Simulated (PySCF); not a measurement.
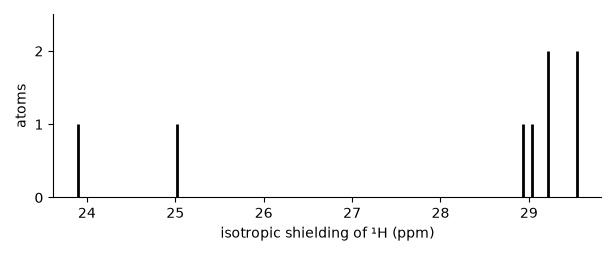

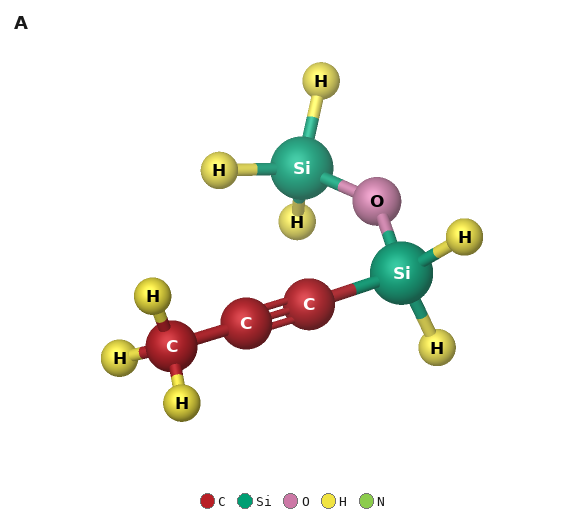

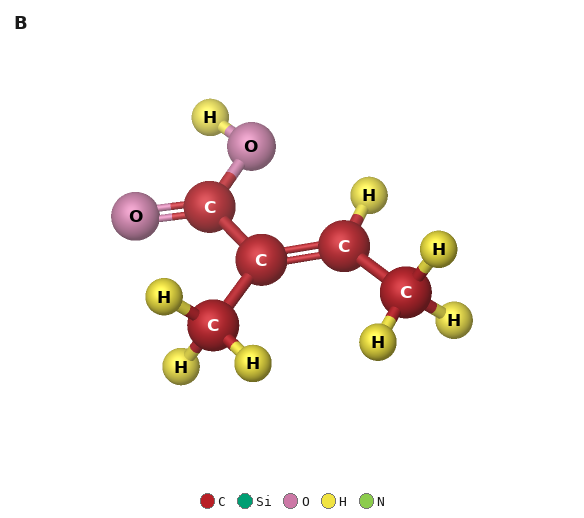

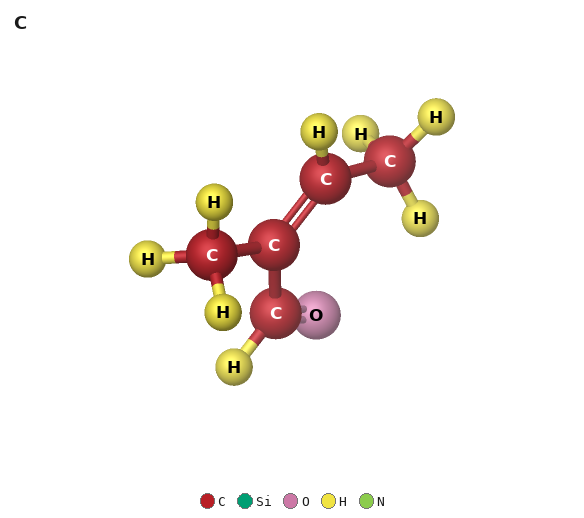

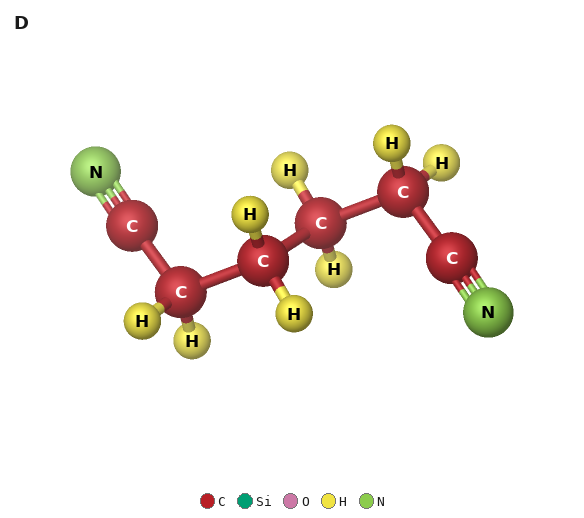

The sticks are computed shieldings of one of the molecules, for one fixed geometry (PBE0-D3(BJ)/def2-SVP) with near-equal lines merged to their mean. Low shielding means a high chemical shift. Method: GIAO PBE0/pcSseg-1 NMR shielding, non-relativistic, IEF-PCM methanol (PySCF 2.14.0).

Match the spectrum to a structure.

Answer. B, `C/C=C(\C)C(=O)O`. Its 8 H atoms give lines at 23.90, 25.02, 28.94, 29.03, 29.22 (2 atoms), 29.54 (2 atoms) ppm.

Run times: 4 timed runs behind this (PBE0/pcSseg-1 NMR shielding; inputs of 14 to 16 atoms) took 16 to 47 s of wall time each, on one thread (processor not recorded).
